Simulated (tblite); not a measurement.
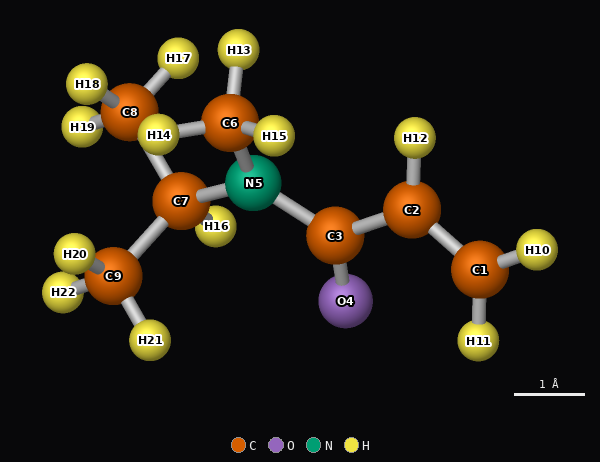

**Figure 1.** The structure as given in the input (ball-and-stick view, seen at a tilt; atoms are numbered from 1 in the order of the input). Bond lengths as drawn: C–C 1.34 to 1.54 Å, C–H 1.07 to 1.11 Å, C–N 1.40 to 1.48 Å and C–O 1.25 Å.

# C$_{7}$H$_{13}$NO: geometry relaxation

The run: geometry relaxation of C$_{7}$H$_{13}$NO, SMILES C=CC(=O)N(C)C(C)C. Method and program: GFN2-xTB geometry optimisation, gas phase (tblite 0.8.0).

Input
```
{"job": {"xc": "GFN2-xTB", "basis": "xTB", "kind": "relax"}, "charge": 0, "multiplicity": 1}
C      3.347500     0.065800    -1.275000
C      2.465200    -0.064200    -0.273800
C      1.108300     0.500500    -0.361600
O      0.878700     1.441100    -1.147700
N      0.128000    -0.038100     0.482100
C      0.259700    -1.322200     1.152900
C     -1.179800     0.645500     0.521200
C     -1.807900     0.627100     1.922200
C     -2.133500     0.064200    -0.519800
H      4.344600    -0.319400    -1.193500
H      3.058400     0.575900    -2.195200
H      2.764500    -0.551700     0.659400
H      0.443100    -1.134100     2.227400
H     -0.651000    -1.901800     1.035100
H      1.076000    -1.913800     0.748400
H     -1.022700     1.699000     0.282700
H     -1.119200     1.026400     2.667900
H     -2.095400    -0.395300     2.227500
H     -2.721600     1.239400     1.942500
H     -2.364600    -0.982200    -0.314000
H     -1.706300     0.130300    -1.520000
H     -3.082400     0.626800    -0.529600
```

The first line tells a small driver script what to run in tblite; the rest is the geometry in Å.

Launched with:
```bash
OMP_NUM_THREADS=1 python <driver script> task.json out
```

Log
```
step      E/eV     max force
  0    -777.81966    2.026
  1    -777.89127    1.602
  2    -777.91762    0.457
  3    -777.93158    0.381
  4    -777.94644    0.368
  5    -777.95249    0.234
  6    -777.95843    0.191
  7    -777.96205    0.137
  8    -777.96433    0.105
  9    -777.96564    0.080
 10    -777.96694    0.095
 11    -777.96820    0.099
 12    -777.96934    0.081
 13    -777.97021    0.072
 14    -777.97094    0.069
 15    -777.97165    0.067
 16    -777.97230    0.060
 17    -777.97284    0.047
 18    -777.97337    0.061
 19    -777.97407    0.080
 20    -777.97499    0.089
 21    -777.97599    0.075
 22    -777.97688    0.071
 23    -777.97770    0.071
 24    -777.97858    0.077
 25    -777.97951    0.077
 26    -777.98030    0.073
 27    -777.98094    0.054
 28    -777.98155    0.055
 29    -777.98218    0.070
 30    -777.98285    0.081
 31    -777.98357    0.064
 32    -777.98442    0.070
 33    -777.98542    0.082
 34    -777.98640    0.074
 35    -777.98717    0.060
 36    -777.98785    0.051
 37    -777.98861    0.074
 38    -777.98954    0.097
 39    -777.99060    0.082
 40    -777.99156    0.054
 41    -777.99230    0.050
 42    -777.99290    0.058
 43    -777.99342    0.058
 44    -777.99384    0.046
 45    -777.99413    0.045
 46    -777.99436    0.052
 47    -777.99460    0.041
 48    -777.99497    0.032
 49    -777.99512    0.029
 50    -777.99530    0.023
 51    -777.99543    0.026
 52    -777.99559    0.028
 53    -777.99575    0.030
 54    -777.99590    0.025
 55    -777.99605    0.029
 56    -777.99624    0.031
 57    -777.99643    0.038
 58    -777.99657    0.026
 59    -777.99667    0.025
 60    -777.99676    0.023
 61    -777.99687    0.033
 62    -777.99699    0.034
 63    -777.99711    0.025
 64    -777.99723    0.029
 65    -777.99740    0.037
 66    -777.99765    0.051
 67    -777.99794    0.052
 68    -777.99821    0.044
 69    -777.99839    0.038
 70    -777.99854    0.032
 71    -777.99866    0.025
 72    -777.99875    0.023
 73    -777.99882    0.018
 74    -777.99887    0.018
 75    -777.99891    0.015
 76    -777.99894    0.013
 77    -777.99897    0.013
 78    -777.99900    0.014
 79    -777.99904    0.017
 80    -777.99909    0.017
 81    -777.99915    0.017
 82    -777.99919    0.015
 83    -777.99922    0.012
 84    -777.99925    0.014
 85    -777.99929    0.017
 86    -777.99934    0.022
 87    -777.99940    0.023
 88    -777.99946    0.020
 89    -777.99952    0.017
 90    -777.99957    0.018
 91    -777.99963    0.025
 92    -777.99970    0.026
 93    -777.99976    0.018
 94    -777.99982    0.017
 95    -777.99987    0.014
 96    -777.99991    0.018
 97    -777.99997    0.020
 98    -778.00003    0.020
 99    -778.00008    0.018
100    -778.00014    0.019
101    -778.00019    0.018
102    -778.00026    0.022
103    -778.00037    0.027
104    -778.00048    0.032
105    -778.00058    0.023
106    -778.00065    0.024
107    -778.00074    0.024
108    -778.00084    0.033
109    -778.00095    0.035
110    -778.00104    0.023
111    -778.00111    0.018
112    -778.00116    0.017
113    -778.00121    0.017
114    -778.00124    0.011
115    -778.00126    0.008
116    -778.00128    0.009
117    -778.00130    0.011
118    -778.00132    0.009
119    -778.00133    0.009
120    -778.00134    0.009
121    -778.00136    0.009
122    -778.00137    0.010
123    -778.00138    0.007
124    -778.00140    0.008
125    -778.00141    0.008
126    -778.00143    0.012
127    -778.00145    0.010
128    -778.00146    0.006
129    -778.00147    0.006
130    -778.00148    0.007
131    -778.00149    0.007
132    -778.00150    0.008
133    -778.00151    0.008
134    -778.00153    0.009
135    -778.00155    0.011
136    -778.00157    0.011
137    -778.00160    0.010
138    -778.00163    0.011
139    -778.00166    0.012
140    -778.00169    0.016
141    -778.00173    0.015
142    -778.00176    0.010
143    -778.00177    0.007
144    -778.00178    0.007
145    -778.00179    0.009
146    -778.00180    0.006
147    -778.00181    0.006
148    -778.00182    0.007
149    -778.00183    0.005
150    -778.00184    0.006
151    -778.00184    0.005
152    -778.00185    0.007
153    -778.00185    0.006
154    -778.00186    0.006
155    -778.00187    0.006
156    -778.00188    0.007
157    -778.00189    0.011
158    -778.00191    0.010
159    -778.00192    0.008
160    -778.00194    0.007
161    -778.00195    0.008
162    -778.00196    0.008
163    -778.00197    0.006
164    -778.00197    0.004
165    -778.00198    0.005
166    -778.00198    0.006
167    -778.00199    0.005
168    -778.00199    0.005
169    -778.00200    0.006
170    -778.00200    0.005
171    -778.00201    0.005
172    -778.00202    0.005
173    -778.00202    0.005
174    -778.00203    0.006
175    -778.00204    0.007
176    -778.00205    0.006
177    -778.00206    0.007
178    -778.00206    0.007
179    -778.00207    0.006
180    -778.00207    0.005
181    -778.00208    0.004
182    -778.00208    0.003
183    -778.00208    0.004
184    -778.00208    0.003
185    -778.00209    0.002
```

Trajectory as extended XYZ (Å, eV, eV/Å), 5 of the 12 frames kept, from step=0 to step=185
```
22
Properties=species:S:1:pos:R:3:forces:R:3 step=0 energy=-777.81966
C     3.3475    0.0658   -1.2750   -0.8940   0.1690   0.3660
C     2.4652   -0.0642   -0.2738    0.8160  -0.3150  -0.1510
C     1.1083    0.5005   -0.3616   -1.2460   0.7930  -0.4670
O     0.8787    1.4411   -1.1477   -0.0230  -1.4110   1.4540
N     0.1280   -0.0381    0.4821    0.6340   0.8120  -0.9930
C     0.2597   -1.3222    1.1529    0.1270   0.6790   0.3100
C    -1.1798    0.6455    0.5212   -0.0260  -0.2130   0.2510
C    -1.8079    0.6271    1.9222   -0.2290  -0.4690   0.1930
C    -2.1335    0.0642   -0.5198   -0.5020   0.0560  -0.1750
H     4.3446   -0.3194   -1.1935    0.1320   0.0010  -0.0560
H     3.0584    0.5759   -2.1952    0.1260  -0.2490   0.3870
H     2.7645   -0.5517    0.6594   -0.1470   0.1880  -0.3570
H     0.4431   -1.1341    2.2274   -0.0740  -0.2840  -0.2780
H    -0.6510   -1.9018    1.0351   -0.1370   0.0250   0.0190
H     1.0760   -1.9138    0.7484    0.0260   0.1190  -0.0840
H    -1.0227    1.6990    0.2827    0.3660  -0.0080  -0.2320
H    -1.1192    1.0264    2.6679   -0.0370  -0.0390  -0.1280
H    -2.0954   -0.3953    2.2275    0.1470   0.4570  -0.1570
H    -2.7216    1.2394    1.9425    0.3990  -0.1940  -0.1400
H    -2.3646   -0.9822   -0.3140    0.0350   0.0840   0.0290
H    -1.7063    0.1303   -1.5200    0.0820   0.0270   0.1280
H    -3.0824    0.6268   -0.5296    0.4240  -0.2280   0.0810
22
Properties=species:S:1:pos:R:3:forces:R:3 step=50 energy=-777.99530
C     3.2719    0.0160   -1.2078    0.0030   0.0010   0.0090
C     2.4570   -0.0184   -0.1663    0.0050  -0.0130   0.0030
C     1.1184    0.6336   -0.2161    0.0190   0.0070  -0.0080
O     0.9499    1.6912   -0.8002   -0.0030  -0.0030  -0.0120
N     0.1126   -0.0050    0.4335    0.0100   0.0140   0.0050
C     0.2725   -1.3051    1.0406    0.0030   0.0110  -0.0050
C    -1.1980    0.6316    0.4679   -0.0080  -0.0040   0.0070
C    -1.7686    0.6664    1.8831   -0.0050   0.0030   0.0170
C    -2.1601   -0.0403   -0.5114   -0.0020  -0.0020  -0.0070
H     4.2586   -0.4164   -1.1816   -0.0090   0.0090  -0.0100
H     2.9639    0.4839   -2.1287    0.0070  -0.0070   0.0160
H     2.7571   -0.4697    0.7688   -0.0130  -0.0060   0.0100
H     0.6746   -1.2273    2.0563    0.0070  -0.0030  -0.0040
H    -0.6951   -1.7995    1.0949    0.0060   0.0060  -0.0110
H     0.9382   -1.9281    0.4435   -0.0100   0.0000  -0.0050
H    -1.0182    1.6588    0.1307   -0.0030  -0.0190  -0.0090
H    -1.0211    1.0197    2.5888    0.0170   0.0140  -0.0050
H    -2.1129   -0.3154    2.1998    0.0060  -0.0100   0.0080
H    -2.6138    1.3483    1.9127   -0.0200  -0.0070   0.0020
H    -2.3511   -1.0749   -0.2328   -0.0090   0.0020   0.0060
H    -1.7391   -0.0222   -1.5131    0.0020   0.0030  -0.0130
H    -3.1070    0.4920   -0.5233   -0.0030   0.0050   0.0040
22
Properties=species:S:1:pos:R:3:forces:R:3 step=100 energy=-778.00014
C     3.2999    0.0391   -1.1553    0.0060   0.0050  -0.0010
C     2.4585   -0.0192   -0.1365    0.0070   0.0050   0.0000
C     1.1245    0.6399   -0.2053    0.0000  -0.0030  -0.0080
O     0.9709    1.7096   -0.7706    0.0000   0.0030   0.0040
N     0.1050   -0.0132    0.4085   -0.0060   0.0050  -0.0010
C     0.2586   -1.3347    0.9695    0.0030   0.0020  -0.0040
C    -1.2040    0.6248    0.4509   -0.0140   0.0050   0.0000
C    -1.7357    0.7072    1.8798    0.0050  -0.0020   0.0050
C    -2.1985   -0.0669   -0.4814   -0.0030  -0.0020   0.0000
H     4.2844   -0.3966   -1.1200    0.0000  -0.0010   0.0070
H     3.0153    0.5331   -2.0697    0.0000  -0.0020  -0.0020
H     2.7298   -0.4937    0.7958   -0.0060  -0.0170  -0.0050
H     0.7198   -1.3009    1.9619   -0.0080   0.0020   0.0040
H    -0.7190   -1.8018    1.0621    0.0030   0.0060   0.0030
H     0.8702   -1.9595    0.3180    0.0080  -0.0010  -0.0050
H    -1.0294    1.6391    0.0755   -0.0030   0.0020   0.0020
H    -1.0044    1.1815    2.5295    0.0110   0.0050   0.0010
H    -1.9666   -0.2789    2.2760   -0.0100  -0.0050   0.0040
H    -2.6454    1.3018    1.8943    0.0070  -0.0020   0.0000
H    -2.4298   -1.0762   -0.1467    0.0040   0.0000   0.0080
H    -1.7909   -0.1175   -1.4879   -0.0030   0.0020   0.0010
H    -3.1238    0.5022   -0.5092   -0.0020  -0.0070  -0.0150
22
Properties=species:S:1:pos:R:3:forces:R:3 step=134 energy=-778.00153
C     3.3297    0.0846   -1.1293    0.0030   0.0040  -0.0010
C     2.4565   -0.0352   -0.1428    0.0030  -0.0080  -0.0040
C     1.1246    0.6271   -0.2150    0.0020  -0.0010  -0.0010
O     0.9790    1.7037   -0.7696   -0.0070   0.0010   0.0000
N     0.0964   -0.0289    0.3819   -0.0010   0.0030   0.0020
C     0.2381   -1.3499    0.9466    0.0020   0.0000  -0.0020
C    -1.2078    0.6181    0.4363   -0.0070   0.0010  -0.0030
C    -1.7055    0.7324    1.8758   -0.0020   0.0000  -0.0020
C    -2.2254   -0.0898   -0.4582   -0.0020   0.0000  -0.0010
H     4.3128   -0.3538   -1.0886    0.0010   0.0000   0.0040
H     3.0737    0.6340   -2.0201   -0.0030   0.0020  -0.0020
H     2.7003   -0.5691    0.7642   -0.0010  -0.0030   0.0050
H     0.6753   -1.3153    1.9500    0.0030  -0.0060  -0.0010
H    -0.7419   -1.8158    1.0165    0.0030   0.0010   0.0070
H     0.8624   -1.9755    0.3084    0.0060  -0.0020   0.0000
H    -1.0357    1.6236    0.0371    0.0000  -0.0020  -0.0040
H    -0.9562    1.2182    2.4963   -0.0010   0.0000   0.0000
H    -1.9301   -0.2446    2.2977    0.0010  -0.0030   0.0020
H    -2.6130    1.3296    1.8999    0.0020   0.0070   0.0000
H    -2.4845   -1.0735   -0.0713   -0.0020   0.0050  -0.0040
H    -1.8243   -0.2032   -1.4624    0.0010   0.0050   0.0050
H    -3.1346    0.5026   -0.5142    0.0000  -0.0030   0.0000
22
Properties=species:S:1:pos:R:3:forces:R:3 step=185 energy=-778.00209
C     3.3513    0.1242   -1.1110    0.0010   0.0010   0.0000
C     2.4527   -0.0572   -0.1566   -0.0020  -0.0010   0.0010
C     1.1212    0.6043   -0.2294   -0.0010   0.0000  -0.0010
O     0.9746    1.6768   -0.7926    0.0000   0.0010   0.0010
N     0.0921   -0.0433    0.3764    0.0010   0.0000   0.0020
C     0.2297   -1.3608    0.9510    0.0000   0.0000   0.0000
C    -1.2084    0.6122    0.4291    0.0010  -0.0020  -0.0010
C    -1.6981    0.7499    1.8694    0.0010   0.0000  -0.0010
C    -2.2354   -0.0995   -0.4512    0.0010   0.0000   0.0000
H     4.3354   -0.3115   -1.0694    0.0010  -0.0010  -0.0010
H     3.1141    0.7248   -1.9736   -0.0020   0.0010  -0.0010
H     2.6765   -0.6430    0.7227    0.0000  -0.0010   0.0020
H     0.7099   -1.3254    1.9345   -0.0010   0.0010  -0.0020
H    -0.7561   -1.8033    1.0701    0.0010   0.0010   0.0010
H     0.8122   -2.0088    0.2950   -0.0020   0.0010   0.0010
H    -1.0316    1.6112    0.0157   -0.0010  -0.0020   0.0000
H    -0.9366    1.2262    2.4823    0.0010   0.0000   0.0010
H    -1.9411   -0.2181    2.3022    0.0010  -0.0010   0.0010
H    -2.5925    1.3666    1.8912    0.0000   0.0000   0.0000
H    -2.4851   -1.0845   -0.0616   -0.0010   0.0010  -0.0020
H    -1.8473   -0.2104   -1.4606    0.0000  -0.0010   0.0000
H    -3.1478    0.4890   -0.4941    0.0010   0.0000  -0.0020
```

Summary

- outcome: converged
- total energy: −778.0021 eV
- hardware: 1 CPU thread, shared host
- wall time: 2.1 s
- peak memory: 0.18 GiB

Hardware: one thread of Arm Neoverse N1. The machine was shared with other jobs.
